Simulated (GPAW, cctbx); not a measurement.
# BeCrAs: deformation density and structure factors from DFT

Question: by how much does bonding change the X-ray structure factors of BeCrAs, how firmly does DFT give the change, and what does a routine refinement make of it?

The start was made by putting kin elements into a known structure type; the compound need not exist, or be stable, in this form. All numbers below are calculated.

### 1. Relax the structure

The density hangs on the geometry, so cell and atoms are relaxed first, with the symmetry held. The cutoff is set higher than for the density because stress converges slowly with plane waves.

Settings: GPAW 26.7.0, PBE, 570 eV, 5×4×4 k-points (along the axes of the calculation cell), Fermi–Dirac width 0.1 eV, spin-polarised, BFGS to 0.03 eV/Å.

```text
cell
1.0
     0.000000000    0.000000000    3.640000000
     5.969000000    0.000000000    0.000000000
    -2.984500000    5.169305635    0.000000000
As Cr Be
3 3 3
Direct
0.000000000 0.666666667 0.333333333
0.000000000 0.333333333 0.666666667
0.500000000 0.000000000 0.000000000
0.500000000 0.000000000 0.572900006
0.500000000 0.427099994 0.427099994
0.500000000 0.572900006 0.000000000
0.000000000 0.000000000 0.249700006
0.000000000 0.750299994 0.750299994
0.000000000 0.249700006 0.000000000
```

```console
$ OMP_NUM_THREADS=1 mpirun -n 4 gpaw python run.py > gpaw.log
```

```text
BFGS:    0      -51.904381        0.769197
BFGS:    1      -51.934657        0.718267
BFGS:    2      -52.080283        0.426911
BFGS:    3      -52.103313        0.393820
...
BFGS:   17      -52.231936        0.055390
BFGS:   18      -52.233462        0.033624
BFGS:   19      -52.233974        0.009791
cell  3.3946 6.1119 6.1119  120.00 90.00 90.00
volume 109.819 A^3, largest force 0.010 eV/A, largest stress 0.12 GPa
```

After 19 steps the volume has changed by -2.2 % and the energy by -0.330 eV; the largest stress left is 0.12 GPa. It took 6 min on 4 cores of Arm Neoverse V2 (shared host), peak memory 1.3 GiB.

Relaxed structure: P-62m (no. 189), a = 6.1119 Å, b = 6.1119 Å, c = 3.3946 Å, α = 90.00°, β = 90.00°, γ = 120.00°.

```
atom  mult.    x       y    z
 As1      2  2/3     1/3    0
 As2      1    0       0  1/2
 Cr1      3    0  0.6052  1/2
 Be1      3    0  0.2640    0
```

### 2. Density and charge transfer

X-rays see the whole electron density, so the PAW density is rebuilt with its core regions. Subtracting spherical free atoms from the same code cancels the cores and leaves the deformation density Δρ, the part due to bonding.

Settings: PBE, 450 eV, 7×5×5 k-points (along the axes of the calculation cell), Fermi–Dirac width 0.1 eV, spin-polarised; primitive cell of 9 atoms.

```console
$ OMP_NUM_THREADS=1 mpirun -n 4 gpaw python run.py > gpaw.log
```

```text
|iter:   1|       0s |  -53.511308 | -0.03 |       |  +8.9708|
|iter:   2|       2s |  -52.502263 | -1.22 | -0.71 |  +8.8457|
|iter:   3|       3s |  -51.786864 | -1.16 | -0.82 |  +8.2816|
...
|iter:  14|      20s |  -52.106235c| -6.47 | -3.84 |  +4.2280|
|iter:  15|      22s |  -52.106234c| -6.99 | -4.05c|  +4.2253|
|iter:  16|      23s |  -52.106233c| -7.49c| -4.53c|  +4.2238|
```

```text
grid (36, 60, 60)  electrons 183.000  moved by bonding 1.382 e
deformation density beyond 0.5 A of the nuclei: max 0.088, min -0.340 e/A^3
atom        x       y       z   Voronoi charge  moment
As1    0.0000  0.6667  0.3333     -0.105      -0.03
As2    0.0000  0.3333  0.6667     -0.105      -0.03
As3    0.5000  0.0000  0.0000     -0.067      -0.02
Cr4    0.5000  0.0000  0.6052      0.149       1.39
Cr5    0.5000  0.3948  0.3948      0.149       1.39
Cr6    0.5000  0.6052  0.0000      0.149       1.39
Be7    0.0000  0.0000  0.2640     -0.057      -0.02
Be8    0.0000  0.7360  0.7360     -0.057      -0.02
Be9    0.0000  0.2640  0.0000     -0.057      -0.02
mean inner potential of superposed free atoms 22.622 V
total magnetic moment 4.224 muB
```

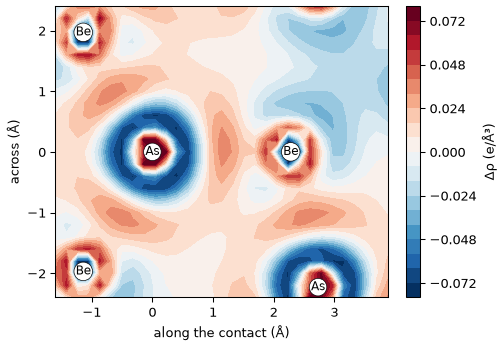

Deformation density in a plane through the shortest contact of the As atom at the origin; red gains electrons, blue loses them.

As gains most (-0.09 e) and Cr loses most (+0.15 e), in averages over each element's sites; As is the most electronegative element, but the order of the others doesn't follow electronegativity. Such charges fall far short of formal ones, since overlapping free atoms already put density on their neighbours. Along the shortest contact from the As atom at the map's origin, As–Be at 2.28 Å, Δρ is +0.04 e/Å³ at the midpoint: little piles up between the atoms. At the midpoints of other shortest contacts it is +0.08 (As–Cr, 2.41 Å), +0.01 (Cr–Be, 2.69 Å), -0.01 (Be–Be, 2.79 Å) and +0.02 (Cr–Cr, 3.25 Å) e/Å³. Point values carry grid noise of about 0.01 e/Å³. The cell's moment is 4.22 μB; the largest inside an atomic sphere is 1.39 μB. The run needed 16 iterations, 31 s.

### 3. Structure factors

The Fourier components of Δρ, added to those of the free atoms, give the static X-ray structure factors; the Mott–Bethe relation turns them into the Fourier components V of the potential that fast electrons feel.

```text
static structure factors of the conventional cell: F in electrons, V (Mott-Bethe) in volts
   h  k  l      d  |F| table  |F| free   |F| DFT   change   |V| free  |V| DFT  change %
   1  0  0  5.2931    10.140    10.098    10.054   -0.044     0.589    0.641      8.8
   0  0  1  3.3946    24.456    24.087    23.675   -0.413     1.401    1.599     14.2
   1  1  0  3.0560    66.276    66.275    66.160   -0.116     3.946    4.007      1.5
   1  0  1  2.8574    41.542    41.641    41.776    0.135     2.442    2.396     -1.9
   2  0  0  2.6465    25.788    25.602    25.264   -0.338     1.861    1.960      5.3
   1  1  1  2.2712    63.288    63.032    62.579   -0.453     5.028    5.124      1.9
   2  0  1  2.0872    76.578    76.415    76.048   -0.367     5.328    5.395      1.3
   2  1  0  2.0006    24.634    24.532    24.182   -0.350     2.295    2.353      2.5
   3  0  0  1.7644   100.312   100.077    99.500   -0.577     6.264    6.339      1.2
   2  1  1  1.7235    48.182    48.074    47.882   -0.192     2.700    2.723      0.9
   0  0  2  1.6973   119.229   118.941   118.312   -0.628     7.702    7.778      1.0
   1  0  2  1.6162     7.120     7.110     7.055   -0.055     0.381    0.387      1.6
   3  0  1  1.5655     1.233     1.268     1.141   -0.127     0.290    0.303      4.5
   2  2  0  1.5280    61.687    61.525    61.394   -0.131     2.935    2.949      0.4
```

The largest X-ray change is -0.63 e on 002, 0.5 % of |F|. For electrons V goes as (Z − F)/g², so a change of F counts against Z − F, which is small at low angle and wherever the atoms' terms cancel: |V| of 001 moves by +14.2 % (1.40 to 1.60 V) against -1.7 % in |F|. The tabulated Hartree–Fock atoms differ from the free DFT atoms by up to 0.37 e, so the choice of reference atom matters too.

### 4. Convergence

Cutoff and k-mesh: one is changed at a time, to find what the result needs.

| run | ΔF 002 (e) | ΔF 300 (e) | ΔF 111 (e) | q(As) (e) | moved (e) | time |
| --- | --- | --- | --- | --- | --- | --- |
| 450 eV 7×5×5 | -0.628 | -0.577 | -0.453 | -0.092 | 1.382 | 31 s |
| 250 eV 7×5×5 | -0.640 | -0.585 | -0.463 | -0.092 | 1.407 | 17 s |
| 350 eV 7×5×5 | -0.633 | -0.580 | -0.457 | -0.096 | 1.389 | 22 s |
| 750 eV 7×5×5 | -0.627 | -0.575 | -0.452 | -0.094 | 1.379 | 58 s |
| 450 eV 2×2×2 | -0.622 | -0.490 | -0.417 | -0.099 | 1.378 | 12 s |
| 450 eV 4×3×3 | -0.636 | -0.573 | -0.455 | -0.092 | 1.387 | 20 s |

Within 0.01 e of the base on all three: 450 eV 4×3×3, 350 eV 7×5×5 and 750 eV 7×5×5. The largest error, 0.087 e, comes with 450 eV 2×2×2. Times are from shared hosts.

### 5. What a spherical-atom refinement makes of it

Routine crystallography fits spherical atoms. To see the bias, intensities are simulated from tabulated atoms plus the DFT change ΔF, so that bonding alone can misfit (7240 reflections of the full sphere, merged to the counts below, to 0.4 Å, 1 % proportional noise plus counting noise, assumed isotropic U as listed, Δρ smeared by the mean U) and refined with cctbx over different ranges.

```
                    range  data      R1  GooF  U As1 (true 0.0057)  U As2 (true 0.0057)  U Cr1 (true 0.0064)  U Be1 (true 0.01)  largest shift (Å)  Δρ max, min (e/Å³)
                 all data   715  0.0052  1.00               0.0057               0.0057               0.0064             0.0105             0.0006         0.22, -0.34
 low resolution, d > 0.84    91  0.0036  1.18               0.0054               0.0054               0.0062             0.0098             0.0032         0.09, -0.10
     high order, d < 0.75   592  0.0060  0.94               0.0057               0.0057               0.0064             0.0105             0.0003         0.21, -0.23
occupancies free, d > 0.7   145  0.0034  1.07               0.0056               0.0056               0.0061             0.0098             0.0009         0.11, -0.15
```

With all data GooF is 1.00, so at this noise the bonding hardly shows; the top residual peak, near noise level, lies 1.44 Å from Cr and 1.77 Å from As. No U is off by more than 3 s.u. at low resolution. With As1 held at 1 and the scale free, the other occupancies refine to As2 0.999(0.002), Cr1 0.993(0.002) and Be1 0.983(0.012), on sites that are all full: they absorb part of the misfit, and only ratios to the fixed site mean anything.

### 6. Answer

Bonding moves 1.38 e in the primitive cell of BeCrAs and changes the structure factors of the conventional cell in the table above by at most 0.63 e (002, 0.5 %), and among reflections above 2 % of the strongest by up to 1.7 % (001). The shortest bond, As–Be, has Δρ = +0.04 e/Å³ at its midpoint. Within 0.01 e of the base on all three: 450 eV 4×3×3, 350 eV 7×5×5 and 750 eV 7×5×5. The largest error, 0.087 e, comes with 450 eV 2×2×2. With all data GooF is 1.00, so at this noise the bonding hardly shows. Limits: static density, frozen cores, no spin–orbit coupling; a ferromagnetic start is the only order tried, and the real ground state may be antiferromagnetic or insulating.

[Outputs are excerpts: Python notices, other lines and further rows are left out; steps that failed or that the build refused (PBEsol, TPSS) are not shown.]

[Logs are printed without paths, hosts, clocks, repeated set-up lines and the standing remarks that a program may print on its own settings, such as how far it seeks lower states.]
